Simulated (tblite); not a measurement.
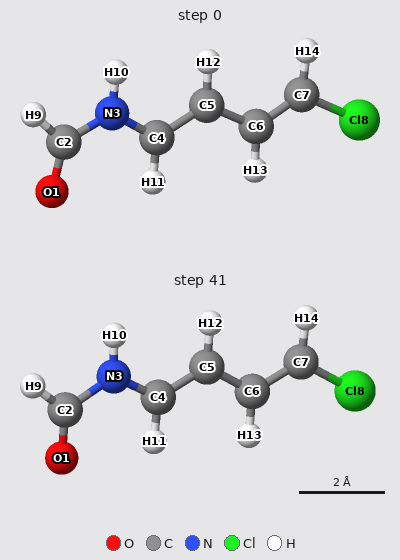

The structure of C5H6ClNO (charge +1, multiplicity 2) before (top) and after (bottom) a relaxation, at one scale.

The picture is a ball-and-stick view, seen at a tilt.

The calculation used tblite, GFN2-xTB geometry optimisation, gas phase. 

Question: Describe what moved and what it gained.

Answer: The largest move after the best rigid fit is that of O1, 0.26 Å. Largest moves by element: O 0.26 Å, Cl 0.17 Å, H 0.16 Å, C 0.13 Å, N 0.06 Å. Among the contacts that change: C4–C5 1.437 → 1.383 Å, C2–N3 1.365 → 1.418 Å, C5–C6 1.449 → 1.400 Å, O1–C2 1.229 → 1.186 Å. Bond angles that change, for instance: O1–C2–N3 127.4° → 122.2°, O1–C2–H9 121.0° → 126.2°, C6–C7–H14 125.3° → 121.0°. After 41 geometry steps the energy has fallen by 0.364 eV.

Timing: the GFN2-xTB geometry optimisation behind this (14 atoms in its input) took 0.22 s of wall time on one thread of Arm Neoverse V2, with a peak memory of 0.18 GiB. The host was shared with other jobs, which can slow a run.
